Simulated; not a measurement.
F with charge +0.25; electrons: [He] 2s2 2p4.75 (2p: 2.75 up, 2 down). Theory: scalar-relativistic Kohn-Sham, PBE, spin-polarised, spherical densities, point nucleus (computed with the in-house radial solver).

Wanted: the radial spin density.

The curve integrates to 0.75 unpaired electrons, held by 2p (+0.75). Its largest value, 0.697 electrons/bohr, lies near r = 0.68 bohr. Regions of the opposite sign are negligible.

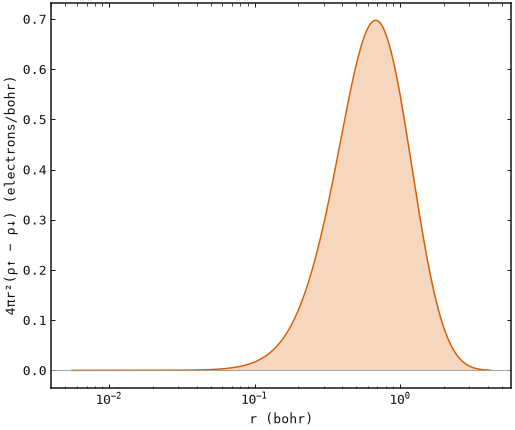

The run behind this needed 0.12 s of wall time on one thread (processor not recorded).
